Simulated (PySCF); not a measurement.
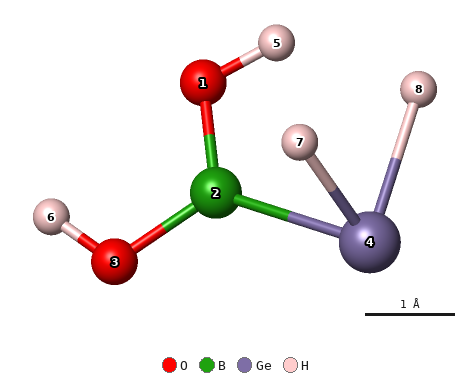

The structure as given in the input (ball-and-stick view, seen at a tilt; atoms are numbered from 1 in the order of the input). Sticks mark near contacts.

**NMR shielding calculation of GeBH₄O₂ (charge −1)**

System: GeBH₄O₂, charge −1.
Method: GIAO BP86/pcSseg-1 NMR shielding, non-relativistic, IEF-PCM acetonitrile (PySCF 2.14.0).

The geometry comes from this level: GFN2-xTB, coordinate held. Figures and captions count atoms from 1; the log counts them from 0 in places.

**Output**
```
coarse grid: 32848 points
cycle   1  E = -2254.7074622478  dE = -4.727e-01  |g| = 1.400e+00  |ddm| = 2.567e+00
cycle   2  E = -2254.1649351248  dE =  5.425e-01  |g| = 2.181e+00  |ddm| = 2.598e+00
cycle   3  E = -2254.9185599814  dE = -7.536e-01  |g| = 3.579e-01  |ddm| = 2.108e+00
cycle   4  E = -2254.9418026679  dE = -2.324e-02  |g| = 7.868e-02  |ddm| = 3.067e-01
cycle   5  E = -2254.9423160932  dE = -5.134e-04  |g| = 3.371e-02  |ddm| = 9.219e-02
cycle   6  E = -2254.9425809716  dE = -2.649e-04  |g| = 9.245e-03  |ddm| = 4.549e-02
cycle   7  E = -2254.9425937646  dE = -1.279e-05  |g| = 3.355e-03  |ddm| = 8.822e-03
cycle   8  E = -2254.9425965026  dE = -2.738e-06  |g| = 4.847e-04  |ddm| = 4.494e-03
final grid: 68152 points
cycle   9  E = -2254.9425647938  dE =  5.816e-08  |g| = 7.608e-04  |ddm| = 2.303e-03
cycle  10  E = -2254.9425645408  dE =  2.530e-07  |g| = 1.412e-03  |ddm| = 2.936e-03
cycle  11  E = -2254.9425649779  dE = -4.372e-07  |g| = 1.745e-04  |ddm| = 1.596e-03
cycle  12  E = -2254.9425649884  dE = -1.046e-08  |g| = 5.362e-05  |ddm| = 2.593e-04
cycle  13  E = -2254.9425649889  dE = -4.525e-10  |g| = 5.241e-06  |ddm| = 3.706e-05
```

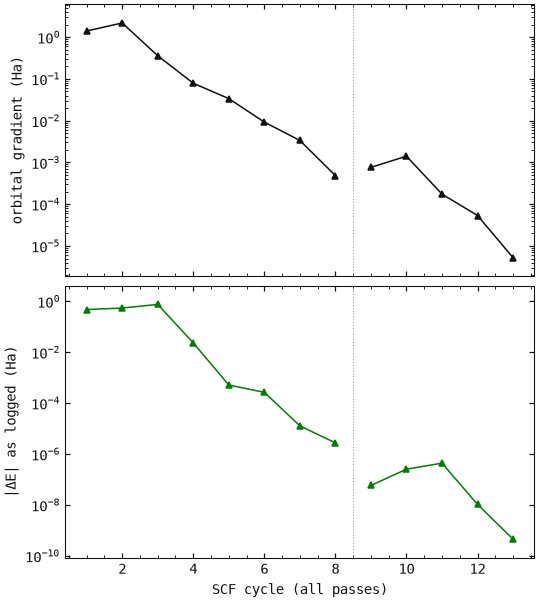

Convergence of the self-consistent field: orbital gradient and size of the energy change against the SCF cycle. The dotted line marks the change from a coarse to the final integration grid. The first 8 cycles use a coarse grid, the final grid takes over at cycle 9, and the field converges after 13 cycles in all.

```
converged SCF energy = -2254.9425649889

GIAO shielding tensors (ppm)
atom      isotropic    diamagn.    paramagn.     s11        s22        s33       span
  0 O      116.382     395.046    -278.664     11.024     90.927    247.196    236.172
  1 B       52.683     193.539    -140.856      8.652     65.768     83.629     74.978
  2 O      199.187     387.940    -188.752     85.895    251.460    260.207    174.312
  3 Ge    1711.390    2759.180   -1047.790   1176.749   1898.936   2058.484    881.735
  4 H       26.195      33.344      -7.149     18.118     27.963     32.504     14.386
  5 H       27.431      31.121      -3.689     22.037     23.379     36.877     14.840
  6 H       28.302      29.421      -1.120     25.371     26.120     33.414      8.043
  7 H       29.121      28.756       0.365     24.974     28.139     34.250      9.276
```

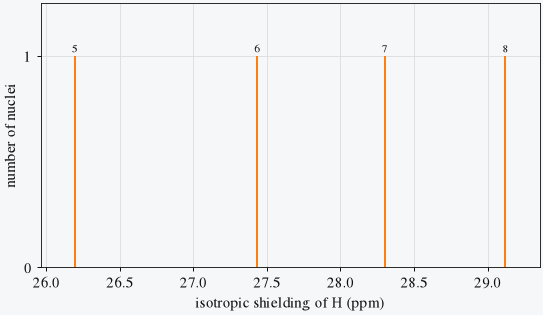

Isotropic shieldings of the hydrogen nuclei in this fixed geometry, labelled by atom number; shielding grows to the right, so chemical shift grows to the left. The least shielded is H5 (26.2 ppm), the most shielded H8 (29.1 ppm).

This output came from the following input.

**Input**
```
{"job": {"kind": "nmr", "xc": "BP86", "basis": "pcSseg-1", "solvent": "acetonitrile", "every": 1, "pop": false}, "charge": -1, "multiplicity": 1}
O     -0.286222     1.161236     0.424995
B     -0.480584    -0.010230    -0.273120
O     -1.824020    -0.370183    -0.385228
Ge     1.144791    -1.237196    -0.907272
H      0.669423     1.268798     0.477485
H     -2.374534     0.245776     0.108672
H      1.084370    -1.369899     0.765166
H      2.105542     0.336657    -0.242079
```

The first line tells a small driver script what to run in PySCF; the rest is the geometry in Å.

Launch command:
```bash
OMP_NUM_THREADS=1 python <driver script> task.json out
```

**Summary**

```csv
quantity,value
outcome,converged
total energy,−2254.942565 hartree
HOMO,−4.50 eV
LUMO,−0.55 eV
"isotropic shielding, O",116.4 to 199.2 ppm
"isotropic shielding, B",52.7 ppm
"isotropic shielding, Ge",1711.4 ppm
"isotropic shielding, H",26.2 to 29.1 ppm
hardware,"1 CPU thread, shared host"
wall time,5.3 s
peak memory,0.46 GiB
```

**Notes**

Spin–orbit coupling is left out, which matters for the heavy atoms.

Hardware used: one thread of Arm Neoverse V1. The machine was shared with other jobs.
